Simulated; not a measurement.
# Transmission over the surface Brillouin zone: Pt(111) / two layers of Re(0001) / Pt(111)

Electrons pass Pt(111) / two layers of Re(0001) / Pt(111) along the stacking direction (PBE). Each point is one wave vector in the plane, which is kept on the way through; one spin is counted, at −0.02 eV from the Fermi level. The mesh has 20 × 20 points. All parts share one lattice in the plane, so those that would have another are stretched or squeezed there. The atoms stand where they were built, without relaxation. Spin–orbit coupling is left out.

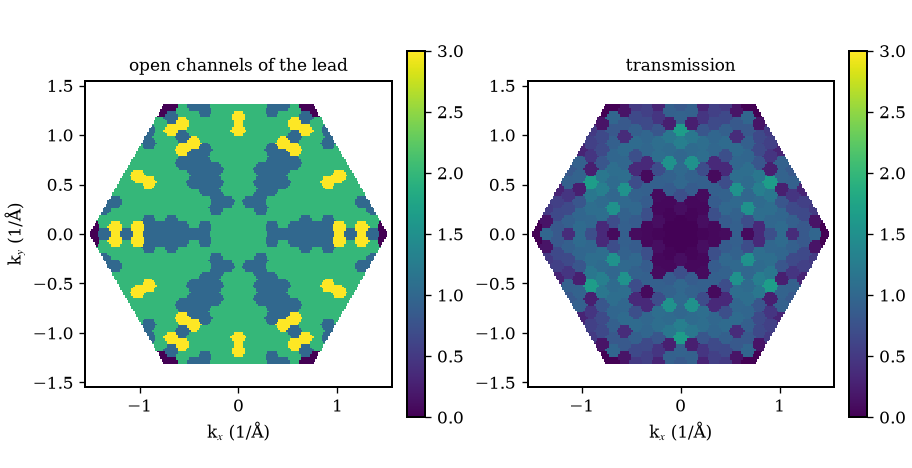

Averaged over the zone the lead offers 1.79 channels a cell and 0.74 passes, 41 %.

Values given without a source come from calculations.

Measured cost: 33 s on 4 threads of Arm Neoverse V2, shared host (SCF and transmission, PBE, RePt5, 12 atoms, k-mesh 13×13×1, cutoff 420 eV).
